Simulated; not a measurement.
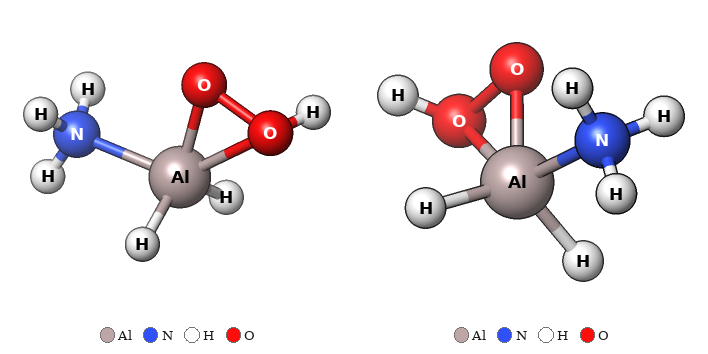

The picture comes from a calculation with the program.

The same structure drawn twice, from different directions.

Describe the molecule.

Formula AlH₆NO₂. The point group is C1. Coordination, clear cases only: 1 N tetrahedral; 1 O trigonal pyramidal.

Run time: the PBE0-D4/def2-TZVP run behind this (10 atoms in its input) needed 39 s (wall time) on 4 threads (processor not recorded). The program was a development build.
